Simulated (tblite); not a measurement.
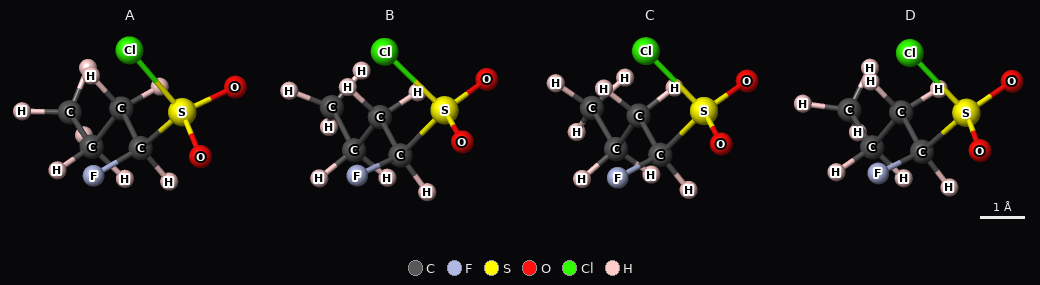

4 geometries from one relaxation of C$_{4}$H$_{8}$ClFO$_{2}$S, in shuffled order. Style: ball-and-stick. Shown from a free direction.

Theory: GFN2-xTB geometry optimisation, gas phase (tblite 0.8.0). 

> Order the frames from highest to lowest energy.

A, D, B, C. They are steps 0, 21, 32, 70, at +20.8 kcal/mol, +2.72 kcal/mol, +0.96 kcal/mol relative to the last. Over 70 geometry steps the energy falls by 20.8 kcal/mol. The largest move after the best rigid fit is that of an H atom, 0.80 Å. Largest moves by element: H 0.80 Å, F 0.31 Å, O 0.30 Å, Cl 0.26 Å, C 0.20 Å, S 0.06 Å. Some distances before and after: O–S 1.515 → 1.423 Å, C–S 1.776 → 1.839 Å, O–S 1.490 → 1.428 Å, Cl–S 2.057 → 2.025 Å. Among the angles between lasting bonds that change: O–S–O 108.3° → 119.0°, C–C–H 105.8° → 115.0°, F–C–S 112.1° → 104.8°. Groups turn about C–C by about 45°.
